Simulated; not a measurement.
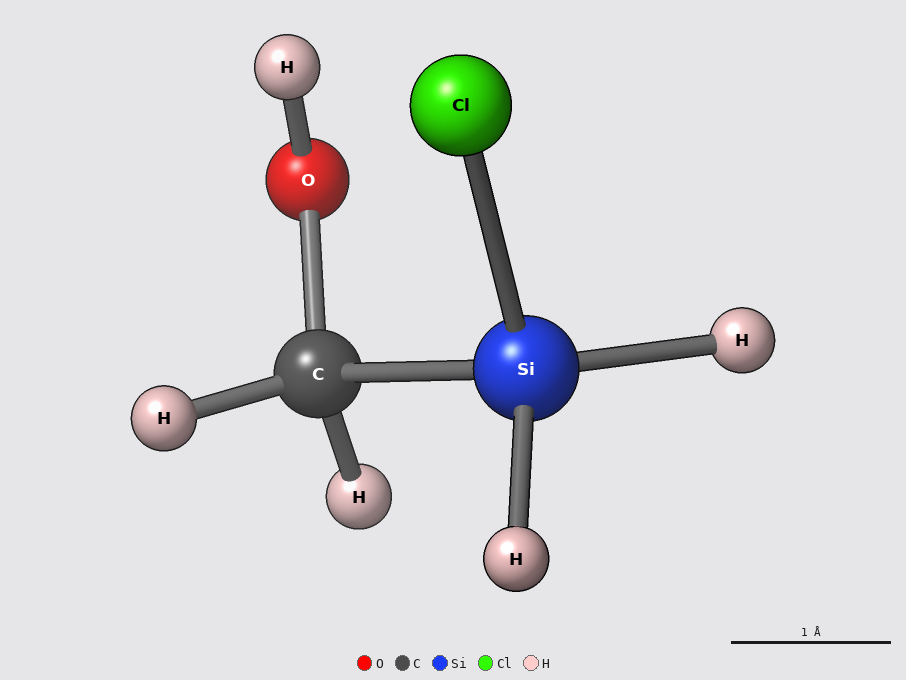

The picture shows the input geometry.

The calculation was set up as follows.

```yaml
crystal:
  periodic: [false, false, false]
  atoms:
    - {symbol: O, position_ang: [-0.200601, 1.578336, -0.712233]}
    - {symbol: C, position_ang: [0.674534, 0.526527, -0.347247]}
    - {symbol: Si, position_ang: [-0.189027, -0.786834, 0.687699]}
    - {symbol: Cl, position_ang: [-1.850504, -1.367100, -0.396948]}
    - {symbol: H, position_ang: [-0.967029, 1.194716, -1.150033]}
    - {symbol: H, position_ang: [1.479333, 0.973990, 0.245002]}
    - {symbol: H, position_ang: [1.150681, 0.064769, -1.224379]}
    - {symbol: H, position_ang: [0.665576, -1.981147, 0.901222]}
    - {symbol: H, position_ang: [-0.674463, -0.249457, 1.979715]}
basis:
  gaussian: {orbitals: def2-SVP}
hamiltonian: {xc: {name: r2SCAN}, dispersion: d4}
md: {timestep: 0.5 fs, n_steps: 20, ensemble: nvt_langevin, temperature: 1000, initial_velocities: maxwell_boltzmann, friction: 0.01, seed: 746}
```

Command:

```sh
dft run in.yaml --threads 2 --pin off --events-out ev --progress --plain --max-ram 4352MiB
```

Output (its end):

```
mean field -23554.16480313 eV, -865.5995909286 hartree, gradient 2.5e-5 eV, S^2 0.000000; 1 other end points of the search recorded, 0 dependent functions left out
the calculation of the forces begins
reference -23554.16481188 eV, -865.5995912502 hartree; 25, 25 occupied and 64, 64 virtual orbitals, 982 factors
md step    20: t =    10.00 fs  T =   487.4 K  F+E_penalty+E_count = -23554.20879551 eV  E_kin = 0.566975 eV  (27 SCF iters, 3 dispersion substeps)
Total energy: -23554.20880427 eV, -865.6012079406 hartree
Atom 0 at    -0.222488     1.613640    -0.840217 Å, force     2.174098    -0.476245     1.893514 eV/Å
Atom 1 at     0.685365     0.490751    -0.315471 Å, force    -1.755793     1.813053    -1.892110 eV/Å
Atom 2 at    -0.192110    -0.853183     0.750522 Å, force    -0.391828     2.637398    -0.515974 eV/Å
Atom 3 at    -1.864636    -1.337653    -0.386520 Å, force     0.068195    -0.246510     0.112517 eV/Å
Atom 4 at    -0.977189     1.296075    -1.312458 Å, force    -0.759831    -1.103253    -0.452970 eV/Å
Atom 5 at     1.505978     1.083377     0.137343 Å, force    -0.181828    -0.456424     0.212525 eV/Å
Atom 6 at     1.098843     0.035940    -1.250492 Å, force     0.094787    -0.246614     0.555993 eV/Å
Atom 7 at     0.832706    -1.842538     0.778543 Å, force     0.547830    -1.368478     0.411066 eV/Å
Atom 8 at    -0.673462    -0.233612     2.049050 Å, force     0.204370    -0.552928    -0.324561 eV/Å
Dipole moment:     0.207175    -0.302880     0.132023 e Å
```

Self-consistency was reached.

The calculation behind this (9 atoms in its input) took 62 s on 2 threads of Arm Neoverse V1. The host was shared, so the time is rough. The program was a development build.
